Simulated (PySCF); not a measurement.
C$_{2}$H$_{7}$FNSi$_{2}$ (charge −1): NMR shielding calculation

The run: NMR shielding calculation of C$_{2}$H$_{7}$FNSi$_{2}$, charge −1. Method and program: GIAO PBE0/pcSseg-1 NMR shielding, non-relativistic, gas phase (PySCF 2.14.0).

The geometry comes from this level: GFN2-xTB. Figures and captions count atoms from 1; the log counts them from 0 in places.

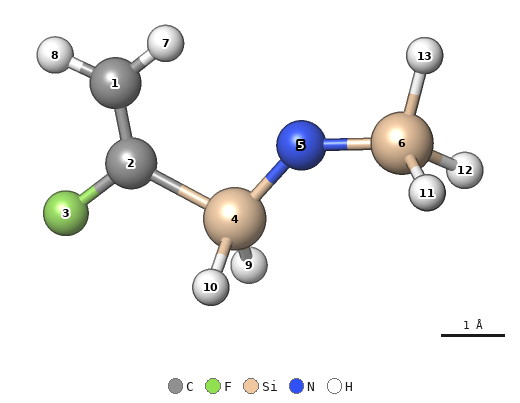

The input geometry (ball-and-stick view, seen at a tilt; atoms are numbered from 1 in the order of the input).

Input file:
```
{"job": {"kind": "nmr", "xc": "PBE0", "basis": "pcSseg-1"}, "charge": -1, "multiplicity": 1}
C     -2.425304     0.128963     0.795878
C     -1.717076    -0.947753     0.522305
F     -2.387858    -2.154488     0.535007
Si     0.143352    -1.028416     0.111717
N      0.697184     0.537436     0.168379
Si     2.172531     1.288516    -0.068969
H     -1.920113     1.075719     0.789315
H     -3.483434     0.115481     1.027172
H      0.172544    -1.790125    -1.174852
H      0.654079    -2.042081     1.084162
H      3.296354     0.907951     0.841327
H      2.804154     1.159734    -1.418902
H      1.989199     2.749548     0.133956
```

The first line tells a small driver script what to run in PySCF; the rest is the geometry in Å.

Launch command:
```bash
OMP_NUM_THREADS=1 python <driver script> task.json out
```

Log:
```
coarse grid: 11912 points
cycle   1  E = -813.3064948332  dE =  3.887e-01  |g| = 8.122e-01  |ddm| = 3.300e+00
cycle   2  E = -812.8479746075  dE =  4.585e-01  |g| = 1.538e+00  |ddm| = 3.601e+00
cycle   3  E = -813.4481376795  dE = -6.002e-01  |g| = 2.092e-01  |ddm| = 2.929e+00
cycle   4  E = -813.4567825293  dE = -8.645e-03  |g| = 8.164e-02  |ddm| = 2.505e-01
cycle   5  E = -813.4576621011  dE = -8.796e-04  |g| = 2.215e-02  |ddm| = 5.535e-02
cycle   6  E = -813.4577562449  dE = -9.414e-05  |g| = 5.470e-03  |ddm| = 2.115e-02
cycle   7  E = -813.4577637060  dE = -7.461e-06  |g| = 5.480e-04  |ddm| = 5.862e-03
final grid: 106472 points
cycle   8  E = -813.4979554112  dE = -2.026e-05  |g| = 7.020e-03  |ddm| = 1.978e-02
cycle   9  E = -813.4979390506  dE =  1.636e-05  |g| = 1.138e-02  |ddm| = 1.689e-02
cycle  10  E = -813.4979659430  dE = -2.689e-05  |g| = 1.426e-03  |ddm| = 1.170e-02
cycle  11  E = -813.4979664103  dE = -4.673e-07  |g| = 3.713e-04  |ddm| = 1.832e-03
cycle  12  E = -813.4979664353  dE = -2.500e-08  |g| = 1.349e-04  |ddm| = 3.843e-04
cycle  13  E = -813.4979664382  dE = -2.978e-09  |g| = 2.021e-05  |ddm| = 1.059e-04
cycle  14  E = -813.4979664383  dE = -8.913e-11  |g| = 4.865e-06  |ddm| = 2.726e-05
```

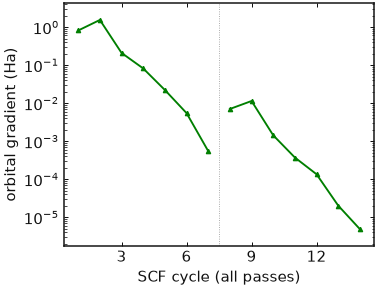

Convergence of the self-consistent field: orbital gradient against the SCF cycle. The dotted line marks the change from a coarse to the final integration grid. The first 7 cycles use a coarse grid, the final grid takes over at cycle 8, and the field converges after 14 cycles in all.

```
converged SCF energy = -813.4979664383

GIAO shielding tensors (ppm)
atom      isotropic    diamagn.    paramagn.     s11        s22        s33       span
  0 C       82.235     256.129    -173.894    -31.538    113.195    165.047    196.586
  1 C       -9.864     260.904    -270.769   -127.601     39.375     58.632    186.233
  2 F      279.022     476.394    -197.372    147.418    279.461    410.187    262.769
  3 Si     427.029     879.710    -452.681    358.865    376.895    545.326    186.461
  4 N      253.097     325.836     -72.739    157.485    297.083    304.722    147.238
  5 Si     436.807     878.581    -441.775    378.211    383.755    548.454    170.242
  6 H       26.470      33.262      -6.793     23.855     25.364     30.190      6.335
  7 H       26.677      28.919      -2.241     23.156     26.323     30.554      7.398
  8 H       26.368      29.646      -3.278     23.042     24.608     31.455      8.413
  9 H       26.378      29.285      -2.907     23.045     24.624     31.465      8.419
 10 H       26.320      28.716      -2.396     23.063     23.840     32.056      8.993
 11 H       26.314      28.996      -2.681     23.062     23.836     32.045      8.983
 12 H       26.578      29.545      -2.967     23.016     24.486     32.233      9.216
```

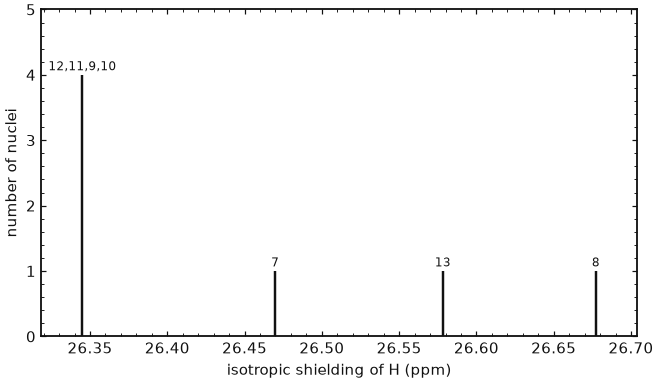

Isotropic shieldings of the hydrogen nuclei in this fixed geometry, labelled by atom number; shielding grows to the right, so chemical shift grows to the left. The least shielded is H12 (26.3 ppm), the most shielded H8 (26.7 ppm).

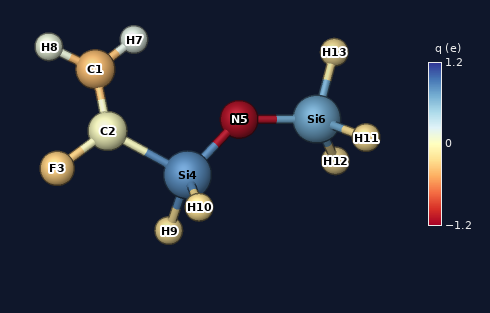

IAO charges, as the colour of each atom (ball-and-stick view, seen at a tilt; atoms are numbered from 1 in the order of the input). By element: C −0.39 to +0.02, F −0.32, Si +0.71 to +0.84, N −1.10 and H −0.22 to +0.17 e.

Key numbers:

```csv
quantity,value
outcome,converged
total energy,−813.497966 hartree
HOMO,−1.62 eV
LUMO,4.21 eV
"isotropic shielding, C",−9.9 to 82.2 ppm
"isotropic shielding, F",279.0 ppm
"isotropic shielding, Si",427.0 to 436.8 ppm
"isotropic shielding, N",253.1 ppm
"isotropic shielding, H",26.3 to 26.7 ppm
hardware,"1 CPU thread, shared host"
wall time,15 s
peak memory,0.71 GiB
```

Hardware: one thread of Arm Neoverse V1. The machine was shared with other jobs.
